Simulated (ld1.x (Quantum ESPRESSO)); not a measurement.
**A PAW potential for Er, from input to tests**

Task: generate the file, and judge it by its errors in other configurations, its logarithmic derivatives, its ghosts and its cutoff.

Method: ld1.x (Quantum ESPRESSO) 7.5, PBE, scalar-relativistic.

### Step 1. Starting point

The settings as typed:

```json
{"element": "erbium (Er, Z = 68)", "type": "PAW", "frozen core": "[Kr]", "valence charge": "32", "reference configuration": "4d10 4f12 5s2 5p6 5d0 6s0 6p0 (charge +2)", "partial waves": "5s (bound): rcut 1.80, rcutus 2.15 bohr; 6s (bound, empty): rcut 1.80, rcutus 2.15 bohr; 5p (bound): rcut 2.30, rcutus 2.65 bohr; 6p (bound, empty): rcut 2.30, rcutus 2.65 bohr; 4d (bound): rcut 0.90, rcutus 1.00 bohr; 5d (bound, empty): rcut 0.90, rcutus 1.00 bohr; 4f (bound): rcut 0.95, rcutus 1.15 bohr; 4f channel at -0.85 Ry: rcut 0.95, rcutus 1.15 bohr", "local potential": "all-electron potential smoothed inside 1.25 bohr (lloc = -1)", "core correction": "Bessel-smoothed model core inside 0.60 bohr", "augmentation charge": "PSQ, inside the norm-conserving radii"}
```

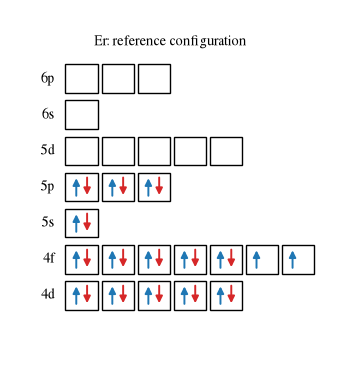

The outer shells as boxes. The arrows follow Hund's rule for the drawing; the calculation itself is spin-unpolarised.

### Step 2. The generation run

Contents of Er.in:

```
 &input
   title='Er', zed=68., rel=1, dft='PBE', iswitch=3,
   config='[Xe] 4f12 5d0 6s0 6p0',
   nld=4, rlderiv=2.90, eminld=-15.0, emaxld=5.0, deld=0.04
 /
 &inputp
   pseudotype=3, lpaw=.true., tm=.true., lloc=-1, rcloc=1.25,
   nlcc=.true., new_core_ps=.true., rcore=0.60,
   which_augfun='PSQ', rmatch_augfun_nc=.true.,
   file_pseudopw='Er.UPF', file_wfcaegen='ae.wfc', file_wfcncgen='nc.wfc', file_beta='beta', file_chi='chi', file_wfcusgen='us.wfc'
 /
8
5S  1  0   2.00   0.00  1.80  2.15  0.0
6S  2  0   0.00   0.00  1.80  2.15  0.0
5P  2  1   6.00   0.00  2.30  2.65  0.0
6P  3  1   0.00   0.00  2.30  2.65  0.0
4D  3  2  10.00   0.00  0.90  1.00  0.0
5D  4  2   0.00   0.00  0.90  1.00  0.0
4F  4  3  12.00   0.00  0.95  1.15  0.0
4F  4  3   0.00  -0.85  0.95  1.15  0.0
 &test
   configts(1)='4d10 4f12 5s2 5p6 5d0 6s0 6p0'
 /
```

Launch:

```
$ ld1.x < Er.in > Er.out
```

What the program wrote to Er.out (without the banner and most projector matrices):

```text
     Program LD1 v.7.5
     --------------------------- All-electron run ----------------------------

     Er
     scalar relativistic calculation

     atomic number is 68.00
     dft =PBE   lsd =0 sic =0 latt =0  beta=0.20 tr2=1.0E-14
     Exchange-correlation= PBE
                           (   1   4   3   4   0   0   0)
     mesh =1267 r(mesh) = 100.03222 a.u. xmin = -7.00 dx = 0.01250
     1 Ry =  13.60569312 eV, c = 137.03599908

     n l     nl                  e(Ry)          e(Ha)          e(eV)
     1 0     1S 1( 2.00)     -4218.1967     -2109.0983    -57391.4892
     2 0     2S 1( 2.00)      -709.5068      -354.7534     -9653.3323
     2 1     2P 1( 6.00)      -627.5937      -313.7969     -8538.8475
     3 0     3S 1( 2.00)      -159.7814       -79.8907     -2173.9373
     3 1     3P 1( 6.00)      -134.8688       -67.4344     -1834.9834
     4 0     4S 1( 2.00)       -32.3577       -16.1788      -440.2489
     4 1     4P 1( 6.00)       -24.1675       -12.0837      -328.8150
     3 2     3D 1(10.00)      -103.7099       -51.8550     -1411.0457
     5 0     5S 1( 2.00)        -4.8746        -2.4373       -66.3225
     5 1     5P 1( 6.00)        -2.9967        -1.4983       -40.7721
     4 2     4D 1(10.00)       -13.2023        -6.6011      -179.6258
     4 3     4F 1(12.00)        -1.2816        -0.6408       -17.4368
     5 2     5D 1( 0.00)        -0.9906        -0.4953       -13.4784
     6 0     6S 1( 0.00)        -1.0939        -0.5469       -14.8830
     6 1     6P 1( 0.00)        -0.7567        -0.3783       -10.2948

     final scf error:  5.3E-15 reached in  25 iterations

     Etot =  -26171.398004 Ry,  -13085.699002 Ha, -356080.009848 eV

     Ekin =   28378.164432 Ry,   14189.082216 Ha,  386104.596662 eV
     Encl =  -64165.255531 Ry,  -32082.627766 Ha, -873012.775918 eV
     Eh   =   10170.368137 Ry,    5085.184069 Ha,  138374.907821 eV
     Exc  =    -554.675043 Ry,    -277.337521 Ha,   -7546.738412 eV

     normalization and overlap integrals

     s(1S/1S) =  1.000000  <r> =   0.0204  <r2> =    0.0006  r(max) =   0.0128
     s(2S/2S) =  1.000000  <r> =   0.0865  <r2> =    0.0088  r(max) =   0.0728
     s(2P/2P) =  1.000000  <r> =   0.0767  <r2> =    0.0072  r(max) =   0.0596
     s(3S/3S) =  1.000000  <r> =   0.2253  <r2> =    0.0580  r(max) =   0.2081
     s(3P/3P) =  1.000000  <r> =   0.2245  <r2> =    0.0584  r(max) =   0.2030
     s(4S/4S) =  1.000000  <r> =   0.5081  <r2> =    0.2915  r(max) =   0.4750
     s(4P/4P) =  1.000000  <r> =   0.5391  <r2> =    0.3307  r(max) =   0.4931
     s(3D/3D) =  1.000000  <r> =   0.2038  <r2> =    0.0487  r(max) =   0.1662
     s(5S/5S) =  1.000000  <r> =   1.2520  <r2> =    1.7658  r(max) =   1.1113
     s(5P/5P) =  1.000000  <r> =   1.4856  <r2> =    2.5116  r(max) =   1.2751
     s(4D/4D) =  1.000000  <r> =   0.5839  <r2> =    0.3960  r(max) =   0.5120
     s(4F/4F) =  1.000000  <r> =   0.8202  <r2> =    0.9188  r(max) =   0.5120
     s(5D/5D) =  1.000000  <r> =   2.4435  <r2> =    7.0347  r(max) =   1.8785
     s(6S/6S) =  1.000000  <r> =   3.3024  <r2> =   12.1890  r(max) =   2.9832
     s(6P/6P) =  1.000000  <r> =   4.0902  <r2> =   18.7470  r(max) =   3.6895

     ------------------------ End of All-electron run ------------------------

     --------------------- Generating PAW atomic setup --------------------

      Generating local potential from pseudized AE potential:
      Matching radius rcloc =   1.2500

      Local pseudo, rcloc= 1.259 Estimated cut-off energy=    15.32 Ry

      Computing core charge for nlcc:

       r > 0.60 : true rho core
      Core charge pseudized with two Bessel functions
      Integrated core pseudo-charge :  13.00
      Wfc-us  5S rcutus= 2.129  Estimated cut-off energy=    12.32 Ry
      Wfc-us  6S rcutus= 2.129  Estimated cut-off energy=    25.16 Ry
      Wfc-us  5P rcutus= 2.666  Estimated cut-off energy=    12.27 Ry
      Wfc-us  6P rcutus= 2.666  Estimated cut-off energy=    23.21 Ry
      Wfc-us  4D rcutus= 1.006  Estimated cut-off energy=   121.62 Ry
      Wfc-us  5D rcutus= 1.006  Estimated cut-off energy=   214.56 Ry
      Wfc-us  4F rcutus= 1.139  Estimated cut-off energy=   121.81 Ry
      Wfc-us  4F rcutus= 1.139  Estimated cut-off energy=   125.87 Ry

     Required augmentation: PSQ   radius:    2.650000

     Q pseudized with Bessel functions
     Expected ecutrho=     639.6184 due to l1=  3   l2=  3

     Estimated PAW energy =-1559.919085 Ryd

     The PAW screened D coefficients
    12.07525     9.06075     0.00000     0.00000     0.00000     0.00000
     0.00000     0.00000
     9.06075     6.16102     0.00000     0.00000     0.00000     0.00000
     0.00000     0.00000
     0.00000     0.00000    -0.20756     2.63056     0.00000     0.00000
     0.00000     0.00000
     0.00000     0.00000     2.63056     3.55443     0.00000     0.00000
     0.00000     0.00000
     0.00000     0.00000     0.00000     0.00000   -14.46357    -3.24682
     0.00000     0.00000
     0.00000     0.00000     0.00000     0.00000    -3.24682    -4.71670
     0.00000     0.00000
     0.00000     0.00000     0.00000     0.00000     0.00000     0.00000
    -4.02792    -2.20308
     0.00000     0.00000     0.00000     0.00000     0.00000     0.00000
    -2.20308    -1.20189

     The PAW descreened D coefficients (US)
     4.86139   -13.21837     0.00000     0.00000     0.00000     0.00000
     0.00000     0.00000
   -13.21837    -0.96304     0.00000     0.00000     0.00000     0.00000
     0.00000     0.00000
     0.00000     0.00000     5.81439    -0.02705     0.00000     0.00000
     0.00000     0.00000
     0.00000     0.00000    -0.02705    -8.80713     0.00000     0.00000
     0.00000     0.00000
     0.00000     0.00000     0.00000     0.00000    -2.36309    -5.20406
     0.00000     0.00000
     0.00000     0.00000     0.00000     0.00000    -5.20406    -9.76964
     0.00000     0.00000
     0.00000     0.00000     0.00000     0.00000     0.00000     0.00000
     9.05413     5.40335
     0.00000     0.00000     0.00000     0.00000     0.00000     0.00000
     5.40335     3.21283

     ------------------- End of pseudopotential generation -------------------

     [... the all-electron block is printed once more ...]


     Computing logarithmic derivative in   2.89146
     Computing logarithmic derivative in   2.89146
     Computing the partial wave expansion
     R is outside the sphere for l=    0 j= 0.00
     R is outside the sphere for l=    0 j= 0.00
     R is outside the sphere for l=    1 j= 0.00
     R is outside the sphere for l=    1 j= 0.00
     R is outside the sphere for l=    2 j= 0.00
     R is outside the sphere for l=    2 j= 0.00
     R is outside the sphere for l=    3 j= 0.00
     R is outside the sphere for l=    3 j= 0.00

     ---------------------- Testing the pseudopotential ----------------------

     Er
     scalar relativistic calculation

     atomic number is 68.00   valence charge is 32.00
     dft = SLA  PW   PBX  PBC   lsd =0 sic =0 latt =0  beta=0.20 tr2=1.0E-14
     mesh =1267 r(mesh) = 100.03222 xmin = -7.00 dx = 0.01250

     n l     nl             e AE (Ry)        e PS (Ry)    De AE-PS (Ry)
     3 2     4D   1(10.00)      -13.20226      -13.20227        0.00001
     4 3     4F   1(12.00)       -1.28158       -1.28160        0.00001
     1 0     5S   1( 2.00)       -4.87461       -4.87461       -0.00000
     2 1     5P   1( 6.00)       -2.99670       -2.99669       -0.00000
     4 2     5D   1( 0.00)       -0.99065       -0.99060       -0.00005
     2 0     6S   1( 0.00)       -1.09388       -1.09389        0.00001
     3 1     6P   1( 0.00)       -0.75666       -0.75670        0.00005

     eps = 3.6E-15  iter = 16

     Etot =  -26171.398004 Ry,  -13085.699002 Ha, -356080.009848 eV
     Etotps = -1559.919022 Ry,    -779.959511 Ha,  -21223.779506 eV

     Ekin =    1540.253739 Ry,     770.126869 Ha,   20956.219701 eV
     Encl =   -3494.681562 Ry,   -1747.340781 Ha,  -47547.564897 eV
     Ehrt =     949.183751 Ry,     474.591875 Ha,   12914.302832 eV
     Ecxc =    -554.674949 Ry,    -277.337475 Ha,   -7546.737143 eV
     (Ecc =     -45.640119 Ry,     -22.820060 Ha,    -620.965454 eV)

     ---------------------- End of pseudopotential test ----------------------
```

It took 1.4 s on 1 thread of Neoverse-V2, shared host. This counts the later configuration tests of the new file too.

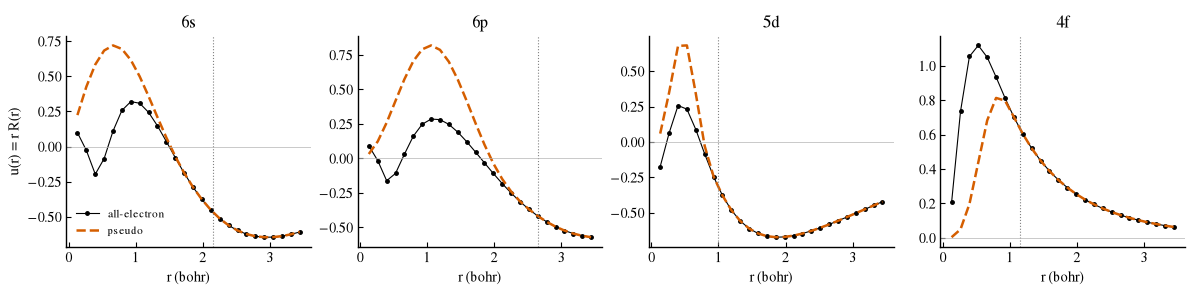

Bound waves of the atom and their pseudo partners (6s, 6p, 5d, 4f), with the matching radii dotted. The curves join 26 sampled radii, too few to resolve the innermost nodes.

### Step 3. Configuration tests

Contents of Er.test.in:

```
 &input
   title='Er', zed=68., rel=1, dft='PBE', iswitch=2,
   config='[Xe] 4f12 5d0 6s0 6p0'
 /
 &test
   file_pseudo='Er.UPF', nconf=8,
   configts(1)='4d10 4f12 5s2 5p6 5d0 6s0 6p0',
   configts(2)='4d10 4f12 5s2 5p6 5d0 6s2 6p0',
   configts(3)='4d10 4f12 5s2 5p6 5d0 6s1 6p0',
   configts(4)='4d10 4f11 5s2 5p6 5d0 6s0 6p0',
   configts(5)='4d10 4f12 5s2 5p5 5d0 6s2 6p0',
   configts(6)='4d10 4f13 5s2 5p6 5d0 6s0 6p0',
   configts(7)='4d10 4f11 5s2 5p6 5d1 6s2 6p0',
   configts(8)='4d10 4f11 5s2 5p6 5d1 6s1 6p0'
 /
```

Launch:

```
$ ld1.x < Er.test.in > Er.test.out
```

Er.test.out, the pseudopotential blocks:

```text
     ---------------------- Testing the pseudopotential ----------------------

     Er
     scalar relativistic calculation

     atomic number is 68.00   valence charge is 32.00
     dft =SLA  PW   PBX  PBC   lsd =0 sic =0 latt =0  beta=0.20 tr2=1.0E-14
     mesh =1267 r(mesh) = 100.03222 xmin = -7.00 dx = 0.01250

     n l     nl             e AE (Ry)        e PS (Ry)    De AE-PS (Ry)
     3 2     4D   1(10.00)      -13.20226      -13.20227        0.00001
     4 3     4F   1(12.00)       -1.28158       -1.28160        0.00001
     1 0     5S   1( 2.00)       -4.87461       -4.87461       -0.00000
     2 1     5P   1( 6.00)       -2.99670       -2.99669       -0.00000
     4 2     5D   1( 0.00)       -0.99065       -0.99060       -0.00005
     2 0     6S   1( 0.00)       -1.09388       -1.09389        0.00001
     3 1     6P   1( 0.00)       -0.75666       -0.75670        0.00005

     eps = 3.7E-15  iter = 16

     Etot =  -26171.398004 Ry,  -13085.699002 Ha, -356080.009848 eV
     Etotps = -1559.919022 Ry,    -779.959511 Ha,  -21223.779505 eV

     Ekin =    1540.253739 Ry,     770.126869 Ha,   20956.219699 eV
     Encl =   -3494.681562 Ry,   -1747.340781 Ha,  -47547.564895 eV
     Ehrt =     949.183751 Ry,     474.591875 Ha,   12914.302832 eV
     Ecxc =    -554.674949 Ry,    -277.337475 Ha,   -7546.737142 eV
     (Ecc =     -45.640119 Ry,     -22.820060 Ha,    -620.965454 eV)

     ---------------------- End of pseudopotential test ----------------------
```

7 tests gave no usable energy difference (4d10 4f12 5s2 5p6 5d0 6s2 6p0; 4d10 4f12 5s2 5p6 5d0 6s1 6p0; 4d10 4f11 5s2 5p6 5d0 6s0 6p0; 4d10 4f12 5s2 5p5 5d0 6s2 6p0; others); the test run stopped with "negative rho".

### Step 4. Scattering by logarithmic derivatives

Taken from the files of the generation run. The phase is arctan(r·u′/u) with u = r·R, unwrapped, with energies in Ry. A pole is an energy at which the radial function vanishes at the test radius. The pseudo phase is shifted by a multiple of π to meet the all-electron one at the reference energy. Levels narrower than the energy grid can be missing from the poles. Left out: p, where the overlap operator is not positive , so their phases aren't trusted. The last column is the largest difference on the grid between −1 and +1 Ry.

| channel | radius (bohr) | reference (Ry) | poles AE | poles PS | window around the reference with phases within 0.05 rad (Ry) | largest difference near zero (rad) |
| --- | --- | --- | --- | --- | --- | --- |
| s | 2.89 | -1.09 | -4.84, 1.34 | -4.84, -4.11, 1.43 | -4.1 to 3.5 | 0.006 |
| d | 2.89 | -0.99 | -0.29 | -0.29 | the whole range | 0.000 |
| f | 2.89 | -1.28 | -1.25, 2.63 | -1.25, 2.63 | the whole range | 0.002 |

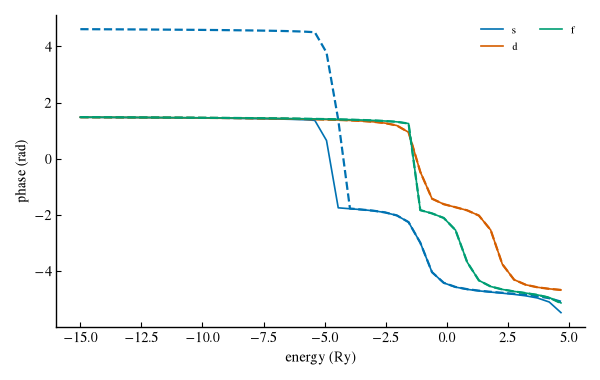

Phases by channel: all-electron solid, pseudo dashed.

### Step 5. Plane-wave convergence, by spherical Bessel functions

This step uses the generator's waves and projectors in a separate script. Basis: spherical Bessel functions vanishing at 20 bohr, q² up to the cutoff; potential fixed at the reference.

No cutoffs are read. The overlap operator is not positive in p (lowest eigenvalue -0.592), so the test is not defined there. Ghost test: ghost state, bound below the all-electron valence or empty levels of the same l: s at -56.1 eV (p not tested).

### Step 6. Results

```
                                                quantity                        value
                                                 cutoffs               not determined
                                            bound ghosts               s at -56.09 eV
                                     configuration tests  no usable energy difference
largest phase difference near zero energy, channels read                    0.006 rad
         lowest eigenvalue of the overlap (Bessel basis)                   -0.592 (p)
               density cutoff estimated by the generator                       640 Ry
```

In words: It has a bound ghost (s), a state that the atom doesn't have, and that rules the file out. The overlap operator is not positive definite in p, so a plane-wave run would break down once the basis is large enough. The test run broke off, so later configurations gave nothing; no test gave an energy difference. No cutoffs are read. Near zero energy the phases of the channels with partial waves that could be evaluated agree within 0.006 rad. The pseudo curves have a pole with no partner nearby in the atom's: s at -4.11 Ry. All of this concerns the isolated atom, not yet a solid.
